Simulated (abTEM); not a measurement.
# Simulated microscope pictures of TiO₂ along [001]

TiO₂ (space group P4₂/mnm, No. 136), a = 4.648 Å and c = 2.972 Å. Multislice simulation (abTEM) with 100 keV electrons focused to a probe of 25 mrad half-angle, through 36 Å of crystal along [001], with the atoms at rest. The potential is that of free atoms plus the change by bonding from a PBE density from GPAW (a 550 eV cutoff and 4 × 4 × 6 k-points). Symbols in the lower left quarter mark the atom columns.

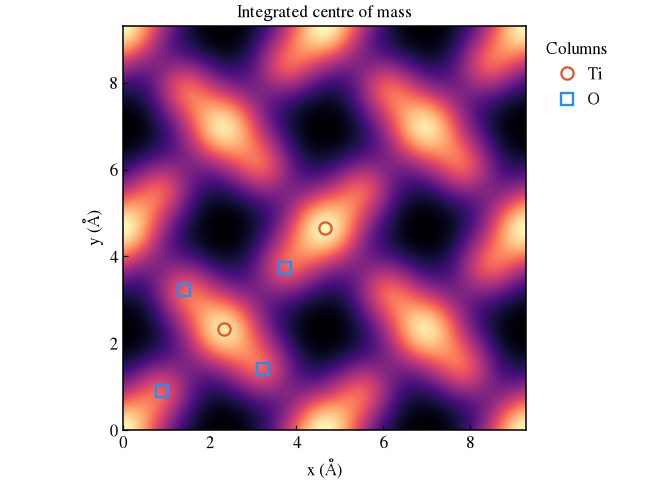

The integrated centre-of-mass signal is built from the deflection of the beam and is bright on the atoms; here the Ti column is the brightest and O the faintest of the columns.

The run (abTEM, STEM image, TiO2) took 6.7 s on 1 thread of Arm Neoverse V2, shared host.
